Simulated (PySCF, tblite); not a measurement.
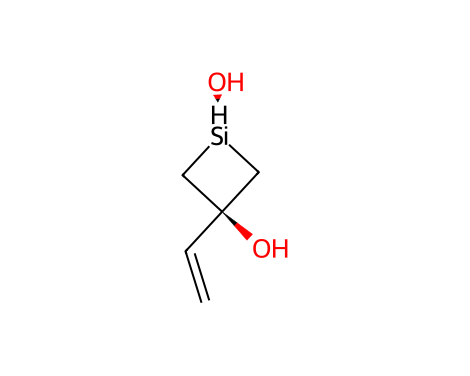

Skeletal drawing of a molecule.

Give its SMILES.

C=C[C@]1(O)C[Si@@H](O)C1

Give the formula, hydrogens included.

C5H10O2Si.

The parts below concern this one geometry. Atoms keep their numbers from picture to picture. The geometry was computed by an optimisation with GFN2-xTB. A GFN2-xTB frequency run at this geometry shows a minimum.

Shape

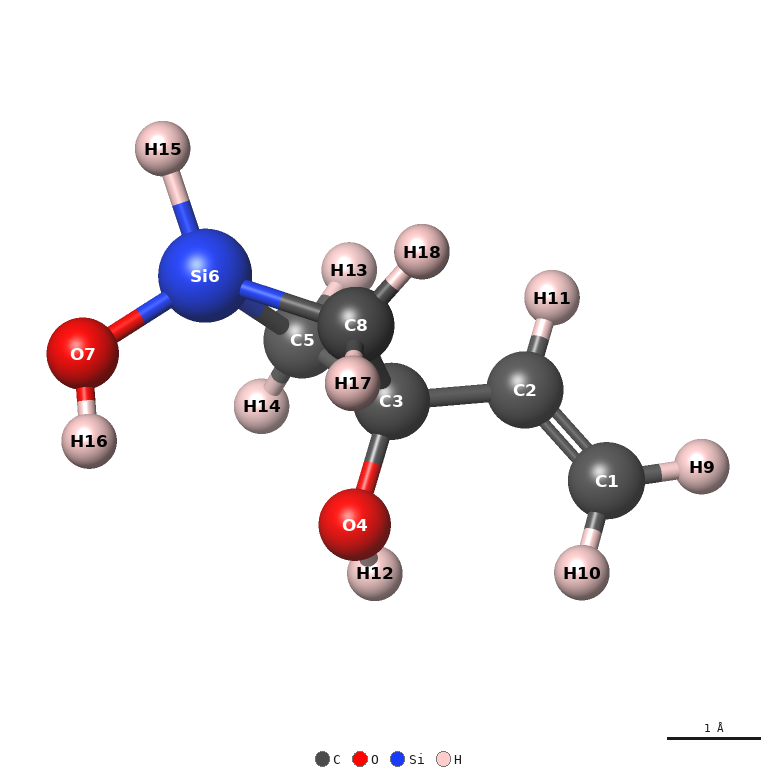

The atoms are numbered. A GFN2-xTB frequency run at this geometry shows a minimum.

Estimate the angles C1–C2–H11, C2–C1–H9, C2–C3–O4, C2–C3–C5, C2–C3–C8, C3–O4–H12, C3–C5–Si6, C3–C5–H13, O4–C3–C8, C5–C3–C8, Si6–O7–H16, Si6–C8–H18.

```tsv
angle	degrees
C1–C2–H11	120.7
C2–C1–H9	121.9
C2–C3–O4	113.1
C2–C3–C5	113.6
C2–C3–C8	113.4
C3–O4–H12	108.1
C3–C5–Si6	90.1
C3–C5–H13	111.3
O4–C3–C8	106.7
C5–C3–C8	98.7
Si6–O7–H16	119.3
Si6–C8–H18	115.3
```

NMR shielding

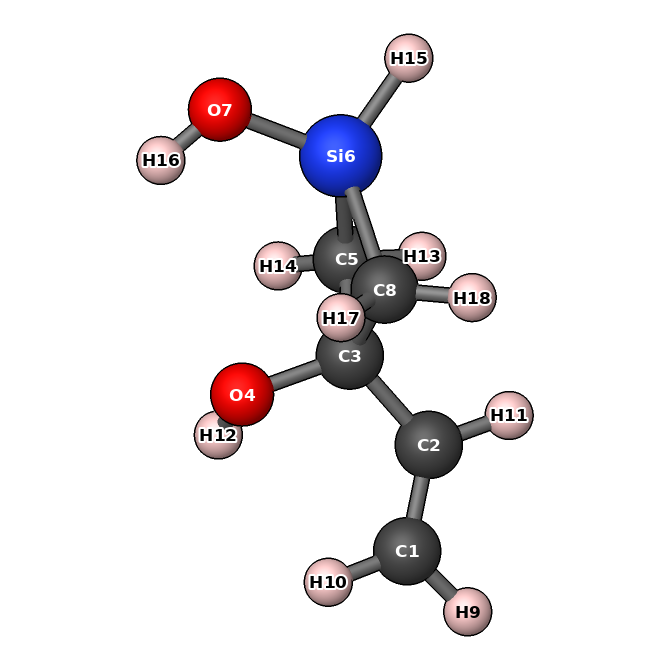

A GFN2-xTB frequency run at this geometry shows a minimum. Method: GIAO PBE0/pcSseg-1 NMR shielding, non-relativistic, gas phase (PySCF 2.14.0). Principal shieldings σ11 ≤ σ22 ≤ σ33, span Ω = σ33 − σ11, skew κ = 3(σiso − σ22)/Ω.

Give the shielding tensors of the C atoms.

```tsv
atom	σ11	σ22	σ33	σiso	Ω	κ
C1	−34.4	80.5	176.5	74.2	210.8	−0.09
C2	−92.6	46.9	134.3	29.5	226.9	−0.23
C3	90.1	102.7	137.6	110.1	47.5	0.47
C5	121.4	134.9	176.4	144.2	55.0	0.51
C8	121.1	144.5	178.1	147.9	57.0	0.18
```

Shieldings and span in ppm.

Dipole moment

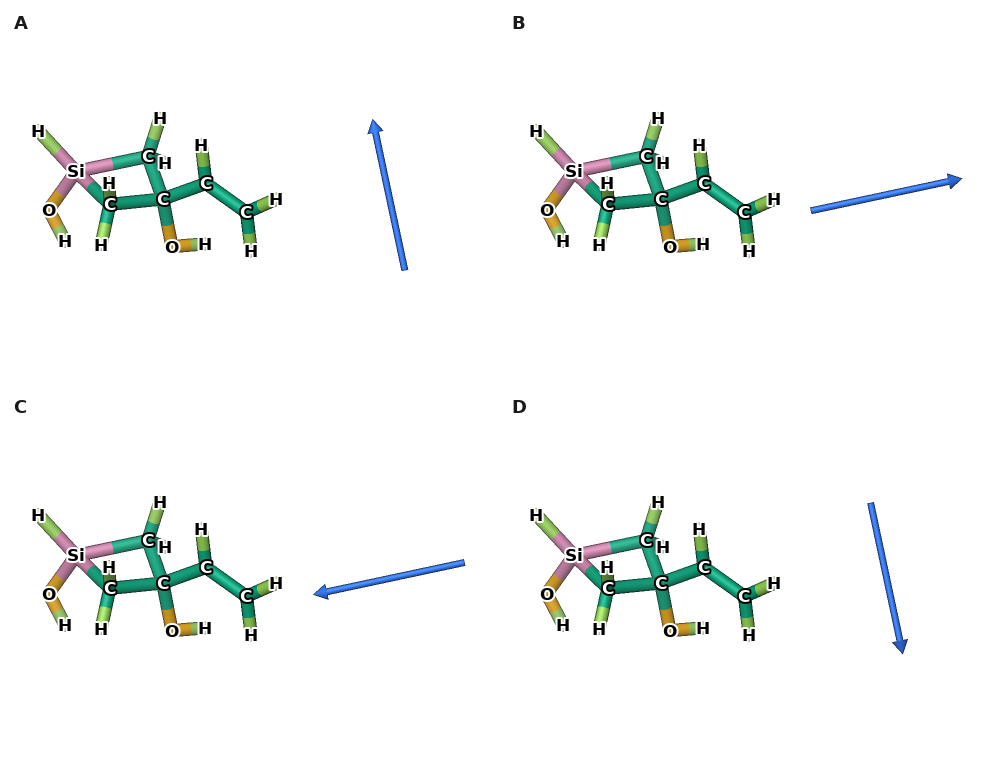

The same molecule four times, each with an arrow. A GFN2-xTB frequency run at this geometry shows a minimum. Method: PBE0/pcSseg-1, gas phase (PySCF 2.14.0).

Which arrow points along the dipole moment, from the negative to the positive end?

B. The dipole moment is 1.70 D.

Ring current

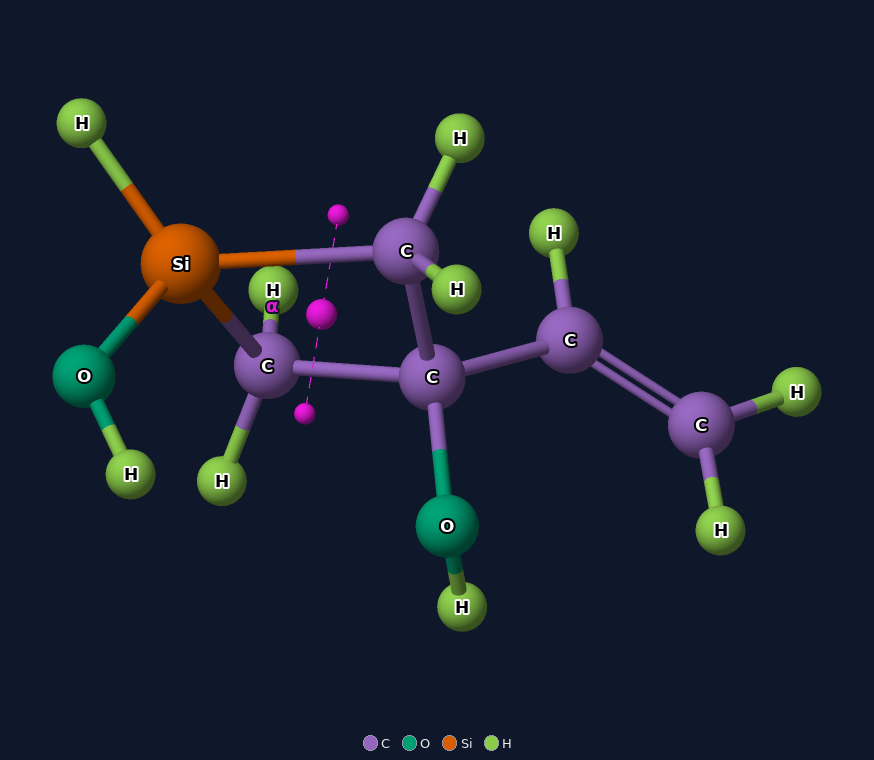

The small points mark where nucleus-independent chemical shifts (NICS) were computed: at the centre of each lettered ring and 1 Å above and below it. A GFN2-xTB frequency run at this geometry shows a minimum. Properties computed with GIAO PBE0/pcSseg-1 NMR shielding, non-relativistic, gas phase (PySCF 2.14.0).

Give NICS(0), NICS(1) and the out-of-plane component NICS(1)zz for each ring (means of the two sides).

```json
{"ring": "α", "members": "C3Si", "NICS(0)": "1.1", "NICS(1)": "−0.8", "NICS(1)zz": "4.0"}
```

Values in ppm.

The geometry is semi-empirical. Around Si such bond lengths and angles can be off by a tenth of an ångström or more and by several degrees, and values that hang on the shape move with them.

Wall times with 18 atoms in the input: PBE0/pcSseg-1 NMR shielding in PySCF, 2 min, on one thread of Intel Xeon at 2.5 GHz. Time covers all that its run computed. The hosts were shared with other jobs, which can slow a run.
